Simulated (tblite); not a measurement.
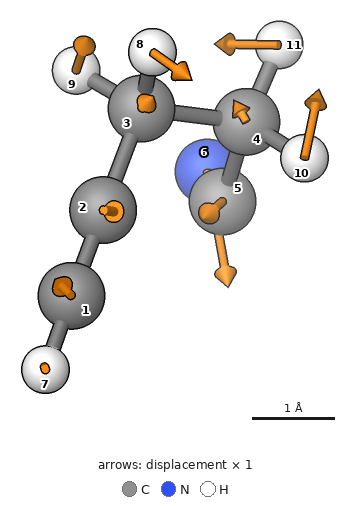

A relaxation of C5H5N (charge −1, multiplicity 2). The starting structure is drawn; orange arrows show the displacements, at their true length. The two geometries are superimposed by the best rigid fit.

A ball-and-stick model, seen from a free direction.

These are results of GFN2-xTB geometry optimisation, gas phase (tblite), not measurements. 

### Atoms of which element are displaced furthest, and by how much?

Nitrogen: up to 1.85 Å, against 1.21 Å for hydrogen.

### Describe the change and its energy.

After 86 geometry steps the energy has fallen by 34.4 kcal/mol. The largest move after the best rigid fit is that of N6, 1.85 Å. By element the largest moves are N 1.85 Å, H 1.21 Å, C 0.80 Å. Some distances before and after: C2–C5 2.890 → 1.583 Å, C1–C2 1.225 → 1.296 Å, C5–N6 1.274 → 1.210 Å, C2–C3 1.453 → 1.512 Å. New bonds form, among them: C2–C5 (2.89 → 1.58 Å). Among the angles between lasting bonds that change: C2–C1–H7 179.0° → 122.0°, C1–C2–C3 179.6° → 133.3°, C2–C3–C4 113.0° → 90.8°. Among other motions, torsion angles change about C4–C5 by about 80°, C3–C4 by about 60°.

Run time: the GFN2-xTB geometry optimisation behind this (11 atoms in its input) needed 0.37 s of wall time on one thread of Arm Neoverse V1, with a peak memory of 0.17 GiB. The host was shared with other jobs.
